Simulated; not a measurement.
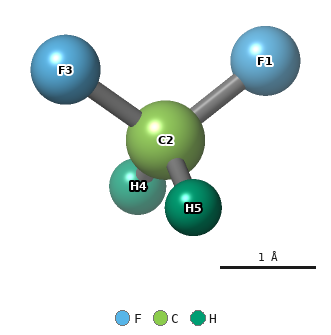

Figure 1. The input geometry (ball-and-stick view, seen at a tilt; atoms are numbered from 1 in the order of the input). Bond lengths as drawn: C–F 1.37 Å and C–H 1.09 Å.

## Run report: CH$_{2}$F$_{2}$, frequency calculation

The run: frequency calculation of CH$_{2}$F$_{2}$, SMILES FCF. Method and program: MP2/6-31G*, RHF.

The geometry was optimised with MP2/6-31G*. Figures and captions count atoms from 1; the log counts them from 0 in places.

**The input**
```yaml
crystal:
  periodic: [false, false, false]
  atoms:
    - {symbol: F, position_ang: [-1.086249, 0.193537, 0.702121]}
    - {symbol: C, position_ang: [0.010127, -0.016937, -0.084668]}
    - {symbol: F, position_ang: [1.103443, -0.181303, 0.717218]}
    - {symbol: H, position_ang: [-0.142163, -0.929835, -0.662345]}
    - {symbol: H, position_ang: [0.164742, 0.860938, -0.713727]}
basis:
  gaussian:
    orbitals: "6-31G*"
total_charge: 0
correlation:
  method: mp2
phonons:
  temperatures:
    t_min: 298.15
    t_max: 298.15
    t_step: 1
```

Machine: 1 thread of Arm Neoverse V2, 24 GiB of memory available, shared host.

Run as:
```bash
dft run in.yaml --threads 1 --pin off --max-ram 3480MiB --events-out events.jsonl --progress --plain --runs-dir runs
```

**Log**
```
Functional definition: HF
  name "HF"
  exchange = exact_x
  correlation = 0
these checks for a lower state are left out or cut short: cluster_reference
507 factors; integrals over basis functions are off by at most 2.5e-4 eV
mean field evaluation 1: about -6471.7434 eV, gradient 3.0e1 eV
mean field evaluation 2: about -6471.7435 eV, gradient 3.0e1 eV
mean field evaluation 4: about -6473.4280 eV, gradient 2.2e0 eV
mean field evaluation 8: about -6473.4437 eV, gradient 3.4e-2 eV
mean field -6473.44374872 eV, -237.8946699075 hartree, gradient 2.0e-6 eV, S^2 0.000000; 0 other end points of the search recorded, 0 dependent functions left out
3 core orbitals not correlated: weight in the atoms' cores, before any rotation towards them, 1.000 or more for the frozen orbitals, at most 0.000 for the correlated occupied ones
reference -6473.44374872 eV, -237.8946699075 hartree; 10, 10 occupied and 36, 36 virtual orbitals, 507 factors
second order -12.77232475 eV of doubles, -0.00000000 eV of singles
the calculation of the forces begins
these checks for a lower state are left out or cut short: starts, cluster_reference, orbital_swaps, neighbouring_geometries, increment
507 factors; integrals over basis functions are off by at most 2.5e-4 eV
mean field evaluation 16: about -6473.4466 eV, gradient 1.6e-1 eV
mean field -6473.44653793 eV, -237.8947724093 hartree, gradient 2.3e-6 eV, S^2 0.000000; 0 other end points of the search recorded, 0 dependent functions left out
3 core orbitals not correlated: weight in the atoms' cores, before any rotation towards them, 1.000 or more for the frozen orbitals, at most 0.000 for the correlated occupied ones
reference -6473.44653793 eV, -237.8947724093 hartree; 10, 10 occupied and 36, 36 virtual orbitals, 507 factors
second order -12.76944628 eV of doubles, -0.00000000 eV of singles
the calculation of the forces begins
these checks for a lower state are left out or cut short: starts, cluster_reference, orbital_swaps, neighbouring_geometries, increment
507 factors; integrals over basis functions are off by at most 2.5e-4 eV
mean field evaluation 32: about -6473.4408 eV, gradient 2.3e-6 eV
mean field -6473.44078334 eV, -237.8945609318 hartree, gradient 2.3e-6 eV, S^2 0.000000; 0 other end points of the search recorded, 0 dependent functions left out
3 core orbitals not correlated: weight in the atoms' cores, before any rotation towards them, 1.000 or more for the frozen orbitals, at most 0.000 for the correlated occupied ones
reference -6473.44078334 eV, -237.8945609318 hartree; 10, 10 occupied and 36, 36 virtual orbitals, 507 factors
second order -12.77520266 eV of doubles, -0.00000000 eV of singles
the calculation of the forces begins
these checks for a lower state are left out or cut short: starts, cluster_reference, orbital_swaps, neighbouring_geometries, increment
507 factors; integrals over basis functions are off by at most 2.5e-4 eV
mean field -6473.44246009 eV, -237.8946225516 hartree, gradient 2.3e-6 eV, S^2 0.000000; 0 other end points of the search recorded, 0 dependent functions left out
3 core orbitals not correlated: weight in the atoms' cores, before any rotation towards them, 1.000 or more for the frozen orbitals, at most 0.000 for the correlated occupied ones
reference -6473.44246009 eV, -237.8946225516 hartree; 10, 10 occupied and 36, 36 virtual orbitals, 507 factors
second order -12.77357725 eV of doubles, -0.00000000 eV of singles
the calculation of the forces begins
these checks for a lower state are left out or cut short: starts, cluster_reference, orbital_swaps, neighbouring_geometries, increment
507 factors; integrals over basis functions are off by at most 2.5e-4 eV
mean field -6473.44495932 eV, -237.8947143964 hartree, gradient 2.3e-6 eV, S^2 0.000000; 0 other end points of the search recorded, 0 dependent functions left out
3 core orbitals not correlated: weight in the atoms' cores, before any rotation towards them, 1.000 or more for the frozen orbitals, at most 0.000 for the correlated occupied ones
reference -6473.44495932 eV, -237.8947143964 hartree; 10, 10 occupied and 36, 36 virtual orbitals, 507 factors
second order -12.77107896 eV of doubles, -0.00000000 eV of singles
the calculation of the forces begins
these checks for a lower state are left out or cut short: starts, cluster_reference, orbital_swaps, neighbouring_geometries, increment
507 factors; integrals over basis functions are off by at most 2.5e-4 eV
mean field -6473.44251050 eV, -237.8946244040 hartree, gradient 2.3e-6 eV, S^2 0.000000; 0 other end points of the search recorded, 0 dependent functions left out
3 core orbitals not correlated: weight in the atoms' cores, before any rotation towards them, 1.000 or more for the frozen orbitals, at most 0.000 for the correlated occupied ones
reference -6473.44251050 eV, -237.8946244040 hartree; 10, 10 occupied and 36, 36 virtual orbitals, 507 factors
second order -12.77337336 eV of doubles, -0.00000000 eV of singles
the calculation of the forces begins
these checks for a lower state are left out or cut short: starts, cluster_reference, orbital_swaps, neighbouring_geometries, increment
507 factors; integrals over basis functions are off by at most 2.5e-4 eV
mean field evaluation 64: about -6473.4447 eV, gradient 1.3e-4 eV
mean field -6473.44459285 eV, -237.8947009289 hartree, gradient 2.3e-6 eV, S^2 0.000000; 0 other end points of the search recorded, 0 dependent functions left out
3 core orbitals not correlated: weight in the atoms' cores, before any rotation towards them, 1.000 or more for the frozen orbitals, at most 0.000 for the correlated occupied ones
reference -6473.44459285 eV, -237.8947009289 hartree; 10, 10 occupied and 36, 36 virtual orbitals, 507 factors
second order -12.77129363 eV of doubles, -0.00000000 eV of singles
the calculation of the forces begins
these checks for a lower state are left out or cut short: starts, cluster_reference, orbital_swaps, neighbouring_geometries, increment
507 factors; integrals over basis functions are off by at most 2.5e-4 eV
mean field -6473.44479568 eV, -237.8947083829 hartree, gradient 1.8e-6 eV, S^2 0.000000; 0 other end points of the search recorded, 0 dependent functions left out
3 core orbitals not correlated: weight in the atoms' cores, before any rotation towards them, 1.000 or more for the frozen orbitals, at most 0.000 for the correlated occupied ones
reference -6473.44479568 eV, -237.8947083829 hartree; 10, 10 occupied and 36, 36 virtual orbitals, 507 factors
second order -12.77119178 eV of doubles, -0.00000000 eV of singles
the calculation of the forces begins
these checks for a lower state are left out or cut short: starts, cluster_reference, orbital_swaps, neighbouring_geometries, increment
507 factors; integrals over basis functions are off by at most 2.5e-4 eV
mean field -6473.44252746 eV, -237.8946250272 hartree, gradient 2.1e-6 eV, S^2 0.000000; 0 other end points of the search recorded, 0 dependent functions left out
3 core orbitals not correlated: weight in the atoms' cores, before any rotation towards them, 1.000 or more for the frozen orbitals, at most 0.000 for the correlated occupied ones
reference -6473.44252746 eV, -237.8946250272 hartree; 10, 10 occupied and 36, 36 virtual orbitals, 507 factors
second order -12.77346214 eV of doubles, -0.00000000 eV of singles
the calculation of the forces begins
these checks for a lower state are left out or cut short: starts, cluster_reference, orbital_swaps, neighbouring_geometries, increment
507 factors; integrals over basis functions are off by at most 2.5e-4 eV
mean field -6473.44310998 eV, -237.8946464344 hartree, gradient 1.2e-6 eV, S^2 0.000000; 0 other end points of the search recorded, 0 dependent functions left out
3 core orbitals not correlated: weight in the atoms' cores, before any rotation towards them, 1.000 or more for the frozen orbitals, at most 0.000 for the correlated occupied ones
reference -6473.44310998 eV, -237.8946464344 hartree; 10, 10 occupied and 36, 36 virtual orbitals, 507 factors
second order -12.77293148 eV of doubles, -0.00000000 eV of singles
the calculation of the forces begins
mean field evaluation 96: about -6473.4432 eV, gradient 1.4e-2 eV
these checks for a lower state are left out or cut short: starts, cluster_reference, orbital_swaps, neighbouring_geometries, increment
507 factors; integrals over basis functions are off by at most 2.5e-4 eV
mean field -6473.44431682 eV, -237.8946907849 hartree, gradient 1.2e-6 eV, S^2 0.000000; 0 other end points of the search recorded, 0 dependent functions left out
3 core orbitals not correlated: weight in the atoms' cores, before any rotation towards them, 1.000 or more for the frozen orbitals, at most 0.000 for the correlated occupied ones
reference -6473.44431682 eV, -237.8946907849 hartree; 10, 10 occupied and 36, 36 virtual orbitals, 507 factors
second order -12.77172406 eV of doubles, -0.00000000 eV of singles
the calculation of the forces begins
Total energy: -6486.21607346 eV, -238.3640441846 hartree
Atom 0 at    -1.086249     0.193537     0.702121 Å, force    -0.000228     0.000031    -0.000267 eV/Å
Atom 1 at     0.010127    -0.016937    -0.084668 Å, force    -0.000002     0.000026     0.000912 eV/Å
Atom 2 at     1.103443    -0.181303     0.717218 Å, force     0.000229    -0.000047    -0.000264 eV/Å
Atom 3 at    -0.142163    -0.929835    -0.662345 Å, force    -0.000052    -0.000311    -0.000182 eV/Å
Atom 4 at     0.164742     0.860938    -0.713727 Å, force     0.000053     0.000300    -0.000199 eV/Å
Dipole moment:     0.000762    -0.011481    -0.395576 e Å
Vibrations: 521.67 1146.66 1158.58 1218.38 1305.37 1525.05 1613.01 3147.00 3229.70 cm⁻¹, zero-point energy 0.921539 eV
Checks for a lower state left out: cluster_reference
```

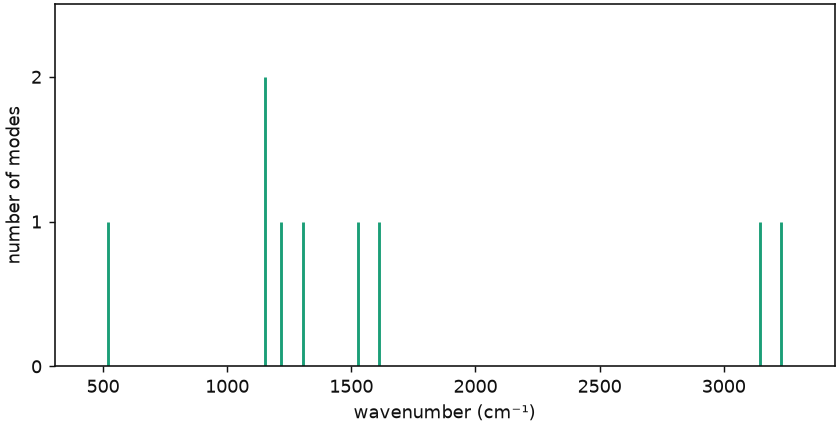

Figure 2. Harmonic vibrational wavenumbers from the force constants; neighbouring modes closer than 12 cm⁻¹ are counted in one stick. 9 modes from 522 to 3230 cm⁻¹, none imaginary.

**Key numbers**

```csv
quantity,value
outcome,converged
total energy,−238.364044 hartree
SCF energy,−237.894670 hartree
MP2 energy,−238.364044 hartree
correlation energy,−0.469374 hartree
basis functions,49
largest force,0.001 eV/Å
SCF solution under orbital rotations,stable
zero-point energy,0.033866 hartree
"wavenumbers, lowest and highest",522 and 3230 cm⁻¹
wall time,5.1 s
peak memory,0.093 GiB
```
